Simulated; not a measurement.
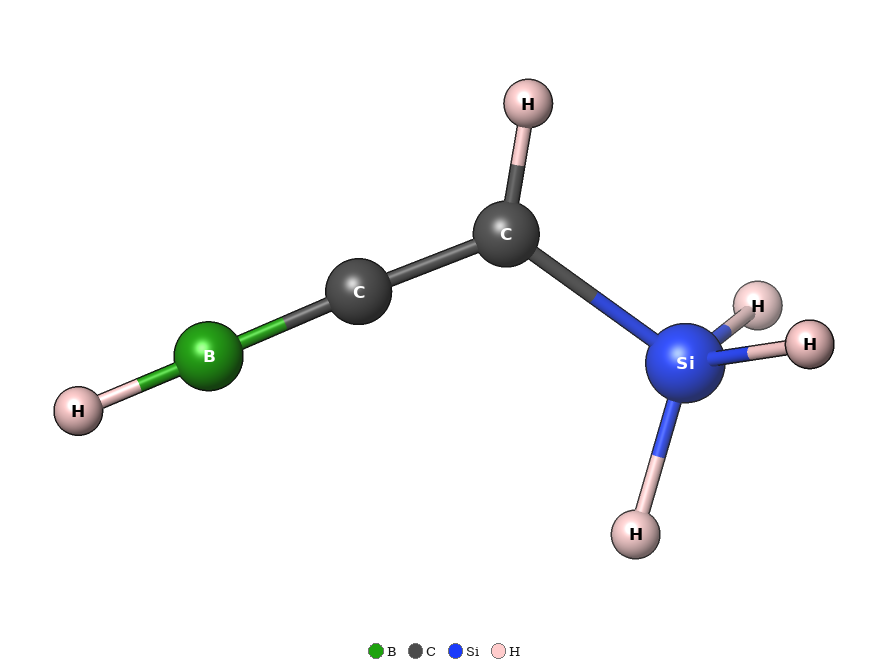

Atoms fade into the background with distance from the viewer. The geometry was computed by an optimisation with PBE-D4/def2-SVP. No frequency run is at hand to confirm it as a minimum.

**List the symmetry elements and name the point group.**

It has 1 mirror plane, so the point group is Cs. The group has 2 operations. The geometry is achiral, and symmetry allows a dipole moment.

Time and hardware: the run behind this (9 atoms in its input) needed 20 s on 2 threads of Intel Xeon at 2.5 GHz. The host was shared, so the time is rough. The program was a development build.
